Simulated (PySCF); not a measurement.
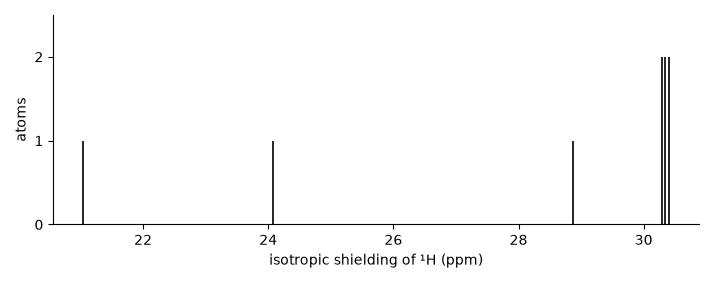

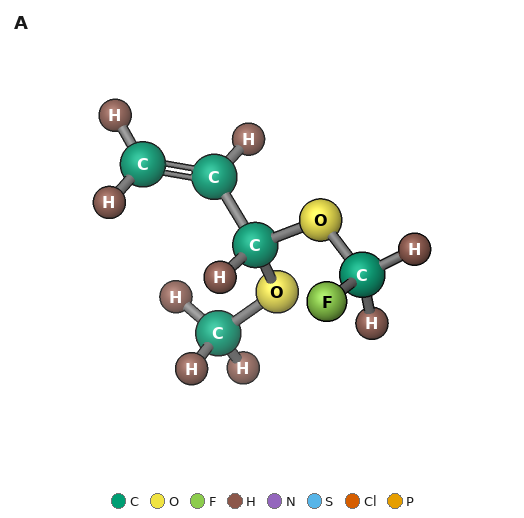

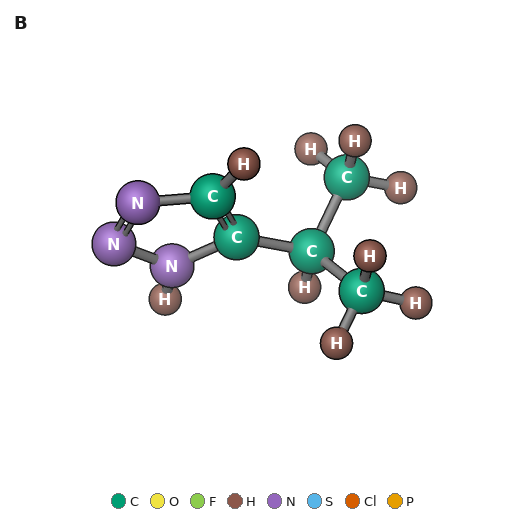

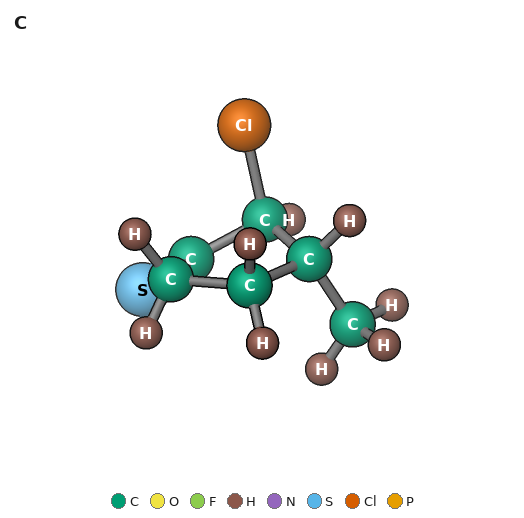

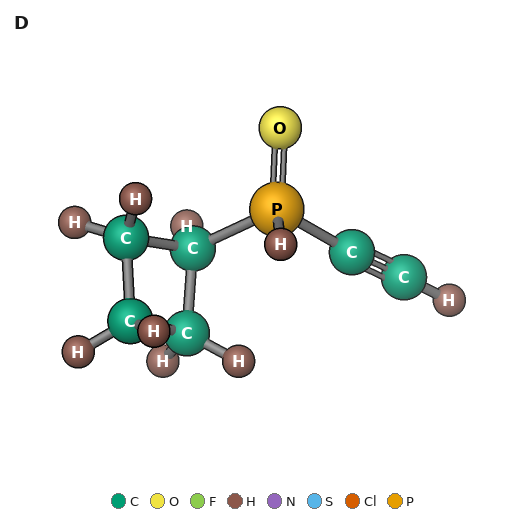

The sticks are computed shieldings of one of the molecules, for one fixed geometry (GFN2-xTB) with near-equal lines merged to their mean. Low shielding means a high chemical shift. Method: GIAO PBE0/pcSseg-1 NMR shielding, non-relativistic, gas phase (PySCF 2.14.0).

### Which molecule gives this pattern?

B, `CC(C)c1cnn[nH]1`. Its 9 H atoms give lines at 21.03, 24.08, 28.87, 30.29 (2 atoms), 30.35 (2 atoms), 30.41 (2 atoms) ppm.

The geometry is semi-empirical. Around P such bond lengths and angles can be off by a tenth of an ångström or more and by several degrees, and values that hang on the shape move with them.

Timing: 4 timed runs behind this (PBE0/pcSseg-1 NMR shielding; inputs of 17 atoms) needed 16 to 47 s of wall time each, on one thread of various AMD EPYC, Arm Neoverse and Intel Xeon processors. The hosts were shared with other jobs.
